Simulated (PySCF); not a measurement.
**BiO₃ (charge −1): density, localisation and related maps**

```xyz
4

Bi    0.0000    0.0000    0.0000
O     1.9999    0.0000    0.0000
O    -0.9999    1.7320    0.0000
O    -1.0000   -1.7320    0.0000
```

Core potentials replace the inner electrons of Bi.

These are results of RKS BP86, Bi def2-SVP with ECP60, O def2-SVP; non-relativistic Hamiltonian with scalar-relativistic core potentials where named; density fitting (PySCF), not measurements.

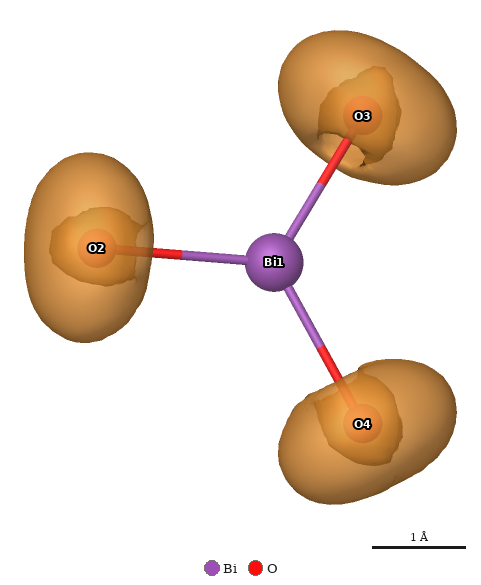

Figure 1. Isosurface of the ELF at 0.75 (orange), seen at an oblique angle. Only the valence region is drawn (cores and ρ < 0.01 e/Å³ removed).

> What do the ELF domains correspond to?

The surface consists of three regions wrapped around O (the valence shell of each). Along the contacts the grid gives the following. Bi–O (2.00 Å): the ELF peaks at about 0.65 in the valence shell of O, 0.6 Å from its nucleus, and drops to about 0.20 between the two atoms.

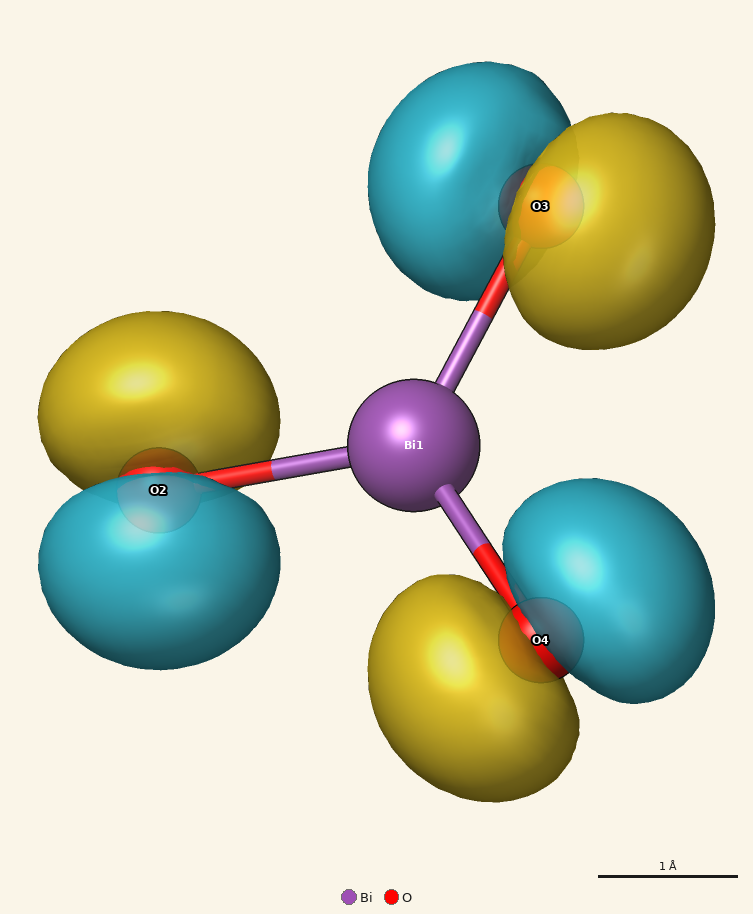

Figure 2. The HOMO at ±0.1 Å⁻³ᐟ² (yellow and cyan are the two phases), seen at a tilt.

> Describe this orbital and give its energy.

It lies mainly on O2 (about 30 %), O3 (about 30 %) and O4 (about 30 %); it is symmetric in the molecular plane (an in-plane orbital: σ, lone-pair or in-plane π type); largely a combination of lone pairs on O2, O3 and O4. Its energy is −0.50 eV.

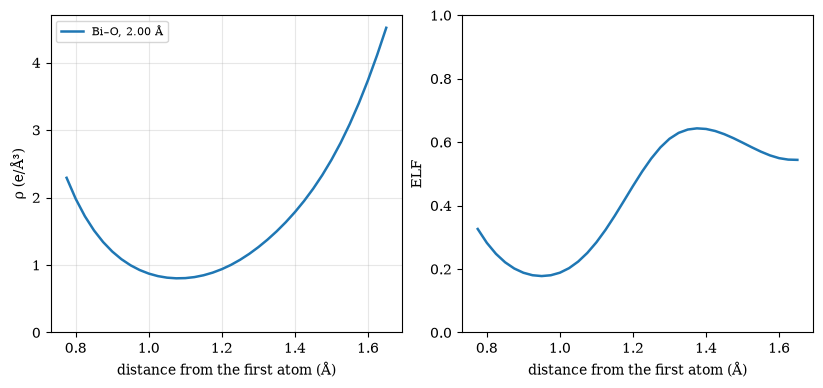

Figure 3. Electron density and ELF along straight lines between neighbouring atoms. The curves leave out the atomic cores.

> What can be read from the curves?

Bi–O (2.00 Å): ρ is about 0.87 e/Å³ halfway; the ELF peaks at about 0.65 in the valence shell of O, 0.6 Å from its nucleus, and drops to about 0.20 between the two atoms.

The PySCF run behind this (4 atoms in its input) took 3.4 s (wall time) on 2 threads of Arm Neoverse V2. The host was shared with other jobs, which can slow a run.
